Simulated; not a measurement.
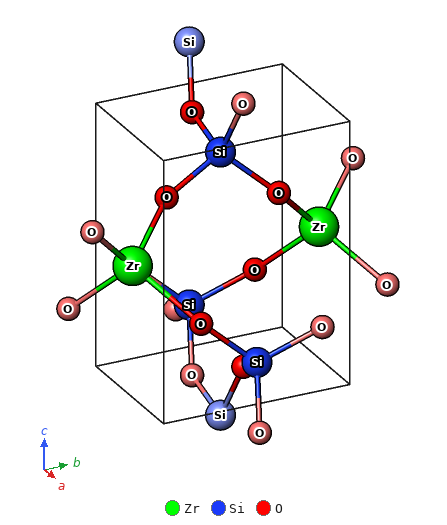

Drawn in the ball-and-stick manner and seen slightly off an axis. The lines enclose the cell (the run's own, in a reduced setting); boundary atoms appear with their images. Atoms of adjacent cells appear where they bond to atoms in the box, in fainter colours.

```
CELL_PARAMETERS angstrom
0.00000 -5.00683 0.00000
-4.98732 2.50341 0.00150
0.18395 0.00000 -5.89481
ATOMIC_POSITIONS crystal
Zr 0.54281 0.00000 0.50000
Si 0.48032 0.49412 0.84528
Si 0.98620 0.50588 0.15472
O 0.62873 0.75330 0.68391
O 0.69348 0.53972 0.06924
O 0.87542 0.24670 0.31609
O 0.43121 0.22288 0.70284
O 0.15376 0.46028 0.93076
O 0.20833 0.77712 0.29716
```

Electronic-structure method: DFT r2SCAN, scalar-relativistic, plane waves, PAW. Parameters: plane-wave cutoff 500 eV, k-points about 0.27 Å⁻¹ apart, Gaussian smearing of 0.02 eV, no spin polarisation.

**How are the electrons shared out in a Bader analysis?**

Zr +2.69 e; Si +3.34 e; O -1.69 to -1.50 e.

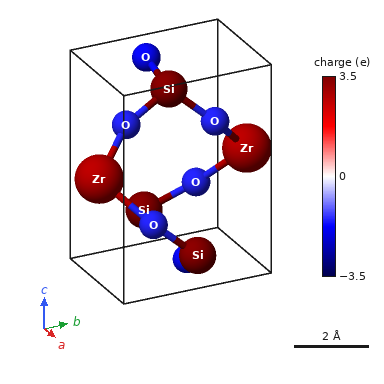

The atoms coloured by those charges.

The structure comes from a structure type filled with these elements by a generator (whether the compound takes this form wasn't checked). Earlier steps of the study may have refined or changed the cell and positions. The program was used for an electronic-structure calculation on it.

The r2SCAN single point behind this (9 atoms in its input) took 4.9 min of wall time on one thread of Intel Xeon at 2.7 GHz, with a peak memory of 1.2 GiB. Launch command: `dft run input.yaml --threads 1 --pin off --max-ram 2560MiB --backend cpu --events-out ev --progress --plain --runs-dir out`. The host was shared, so the time is rough. The program was a development build.
